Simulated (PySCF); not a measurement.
# GeBH$_{4}$: single-point calculation

- system: GeBH$_{4}$, multiplicity 2, SMILES [BH2][GeH2]
- method: CCSD(T)/6-31G*, GHF, X2C-SO (PySCF 2.14.0)

The run did not end well. The geometry comes from this level: GFN2-xTB.

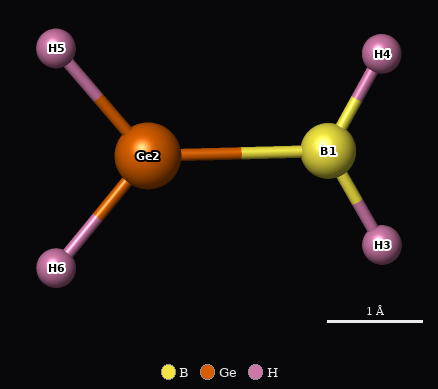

Figure 1. The input geometry (ball-and-stick view, seen at a tilt; atoms are numbered from 1 in the order of the input). Sticks mark near contacts. Bond lengths as drawn: B–Ge 1.92 Å, B–H 1.17 Å and Ge–H 1.53 Å.

Input file (input.py)
```python
from pyscf import gto, scf, cc

molecule = gto.M(
    atom='''
B       -0.012800      -1.089570       0.124830
Ge       0.012730       0.820130      -0.090400
H       -0.774610      -1.570630       0.870550
H        0.740510      -1.741390      -0.487720
H        0.891660       1.692480      -0.985930
H       -0.857490       1.888970       0.568670
''',
    basis='6-31g*',
    spin=1,
    max_memory=1860,
    verbose=4,
)

calc0 = scf.GHF(molecule).x2c1e()
calc0.diis_start_cycle = 5
calc0.damp = 0.4
calc0.max_cycle = 100
calc0.kernel()

mycc = cc.CCSD(calc0, frozen=20)
mycc.kernel()
e_t = mycc.ccsd_t()
e_tot = mycc.e_tot + e_t
print('Final energy', e_tot)
```

Run on 1 thread of Arm Neoverse V2, 24 GiB of memory available, shared host.

Launched with:
```bash
OMP_NUM_THREADS=1 python input.py
```

The program's output
```
PySCF version 2.14.0

[INPUT] num. atoms = 6
[INPUT] num. electrons = 41
[INPUT] charge = 0
[INPUT] spin (= nelec alpha-beta = 2S) = 1
[INPUT] symmetry False subgroup None
[INPUT] Mole.unit = angstrom
[INPUT] Symbol           X                Y                Z      unit          X                Y                Z       unit  Magmom
[INPUT]  1 B     -0.012800000000  -1.089570000000   0.124830000000 AA   -0.024188494394  -2.058988893542   0.235894512129 Bohr   0.0
[INPUT]  2 Ge     0.012730000000   0.820130000000  -0.090400000000 AA    0.024056213566   1.549821086540  -0.170831241661 Bohr   0.0
[INPUT]  3 H     -0.774610000000  -1.570630000000   0.870550000000 AA   -1.463800753349  -2.968060543026   1.645101077740 Bohr   0.0
[INPUT]  4 H      0.740510000000  -1.741390000000  -0.487720000000 AA    1.399361092502  -3.290750176056  -0.921657225473 Bohr   0.0
[INPUT]  5 H      0.891660000000   1.692480000000  -0.985930000000 AA    1.684993196230   3.198323671304  -1.863137677992 Bohr   0.0
[INPUT]  6 H     -0.857490000000   1.888970000000   0.568670000000 AA   -1.620421254553   3.569635957520   1.074630555256 Bohr   0.0

nuclear repulsion = 86.0555007780596
number of shells = 26
number of NR pGTOs = 138
number of NR cGTOs = 54
basis = 6-31g*
ecp = {}

******** <class 'pyscf.x2c.x2c.X2C1eGHF'> ********
method = X2C1eGHF
initial guess = minao
damping factor = 0.4
level_shift factor = 0
DIIS = <class 'pyscf.scf.diis.CDIIS'>
diis_start_cycle = 5
diis_space = 8
diis_damp = 0
SCF conv_tol = 1e-09
SCF conv_tol_grad = None
SCF max_cycles = 100
direct_scf = True
direct_scf_tol = 1e-13

******** <class 'pyscf.x2c.x2c.SpinOrbitalX2CHelper'> ********
approx = 1e
xuncontract = 1
Set gradient conv threshold to 3.16228e-05
Initial guess from minao.
init E= -2118.68562671669
  HOMO = -0.150508533197011  LUMO = -0.131889808129489  gap/eV = 0.50664
cycle= 1 E= -2119.09665170686  delta_E= -0.411  |g|=  0.2  |ddm|=  1.4
  HOMO = -0.24867244049471  LUMO = -0.0591184507135809  gap/eV = 5.15803
cycle= 2 E= -2119.12013836642  delta_E= -0.0235  |g|= 0.107  |ddm|= 0.176
  HOMO = -0.281791434897501  LUMO = -0.0212573974609125  gap/eV = 7.08949
cycle= 3 E= -2119.12686779388  delta_E= -0.00673  |g|= 0.0625  |ddm|= 0.0835
  HOMO = -0.294068322144012  LUMO = -0.00355734549128339  gap/eV = 7.90521
cycle= 4 E= -2119.12921209537  delta_E= -0.00234  |g|= 0.0376  |ddm|= 0.0478
  HOMO = -0.302174124666317  LUMO = 0.0102293402987845  gap/eV = 8.50093
cycle= 5 E= -2119.1304792083  delta_E= -0.00127  |g|= 0.0143  |ddm|= 0.0483
  HOMO = -0.302490910194662  LUMO = 0.0121289551693504  gap/eV = 8.56124
cycle= 6 E= -2119.13074124932  delta_E= -0.000262  |g|= 0.00713  |ddm|= 0.0215
  HOMO = -0.303313717928263  LUMO = 0.0131410004507915  gap/eV = 8.61117
cycle= 7 E= -2119.13088398526  delta_E= -0.000143  |g|= 0.00313  |ddm|= 0.0225
  HOMO = -0.30367505301502  LUMO = 0.0136379755575975  gap/eV = 8.63453
cycle= 8 E= -2119.13093767067  delta_E= -5.37e-05  |g|= 0.000739  |ddm|= 0.0223
  HOMO = -0.303692301755664  LUMO = 0.0136613183407457  gap/eV = 8.63563
cycle= 9 E= -2119.13093926425  delta_E= -1.59e-06  |g|= 0.00036  |ddm|= 0.00323
  HOMO = -0.303667442659663  LUMO = 0.0136571807097496  gap/eV = 8.63484
cycle= 10 E= -2119.13093955913  delta_E= -2.95e-07  |g|= 0.000133  |ddm|= 0.0014
  HOMO = -0.303639761442628  LUMO = 0.0136690352711391  gap/eV = 8.63441
cycle= 11 E= -2119.13093960153  delta_E= -4.24e-08  |g|= 4.61e-05  |ddm|= 0.000512
  HOMO = -0.303649631979373  LUMO = 0.0136576375645117  gap/eV = 8.63437
cycle= 12 E= -2119.13093960641  delta_E= -4.87e-09  |g|= 1.43e-05  |ddm|= 0.000203
  HOMO = -0.303648854477825  LUMO = 0.0136593422322182  gap/eV = 8.63440
cycle= 13 E= -2119.13093960688  delta_E= -4.77e-10  |g|= 5.29e-06  |ddm|= 6.16e-05
  HOMO = -0.303648885422502  LUMO = 0.0136599292792265  gap/eV = 8.63441
Extra cycle  E= -2119.13093960694  delta_E= -5.82e-11  |g|= 3.65e-06  |ddm|= 1.05e-05
converged SCF energy = -2119.13093960694  <S^2> = 0.76019648  2S+1 = 2.0101706

******** <class 'pyscf.cc.gccsd.GCCSD'> ********
CC2 = 0
CCSD nocc = 21, nmo = 88
frozen orbitals 20
max_cycle = 50
direct = 0
conv_tol = 1e-07
conv_tol_normt = 1e-06
diis_space = 6
diis_start_cycle = 0
diis_start_energy_diff = 1e+09
Init t2, MP2 energy = -0.31188660890229
Init E_corr(GCCSD) = -0.31188660891829
cycle = 1  E_corr(GCCSD) = -0.314826089753277  dE = -0.00293948083  norm(t1,t2) = 0.0777013
cycle = 2  E_corr(GCCSD) = -0.326728437947398  dE = -0.0119023482  norm(t1,t2) = 0.0266381
cycle = 3  E_corr(GCCSD) = -0.327844644720363  dE = -0.00111620677  norm(t1,t2) = 0.0127731
cycle = 4  E_corr(GCCSD) = -0.329586274299104  dE = -0.00174162958  norm(t1,t2) = 0.00582626
cycle = 5  E_corr(GCCSD) = -0.329396574148968  dE = 0.00018970015  norm(t1,t2) = 0.00250141
cycle = 6  E_corr(GCCSD) = -0.329374721714983  dE = 2.1852434e-05  norm(t1,t2) = 0.000798193
cycle = 7  E_corr(GCCSD) = -0.329400620235183  dE = -2.58985202e-05  norm(t1,t2) = 0.00027264
cycle = 8  E_corr(GCCSD) = -0.329400124489671  dE = 4.95745512e-07  norm(t1,t2) = 9.79857e-05
```

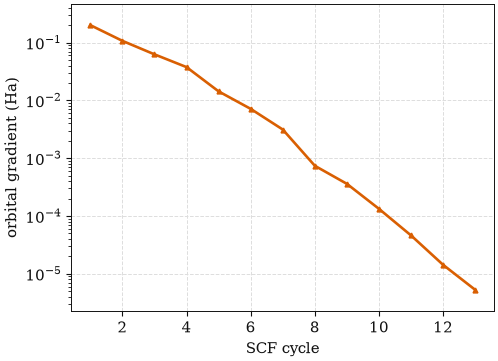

Figure 2. Convergence of the self-consistent field: orbital gradient against the SCF cycle. The run ended after 13 cycles.

Outcome

| quantity | value |
| --- | --- |
| outcome | stopped at the time limit |
| basis functions | 54 |
| wall time | 2.5 min |
| peak memory | 3.1 GiB |

Settings chosen away from the usual ones: tied set to false; damp set to 0.4; cart set to false (from true). The run was cut off by its time limit, so the output is incomplete.
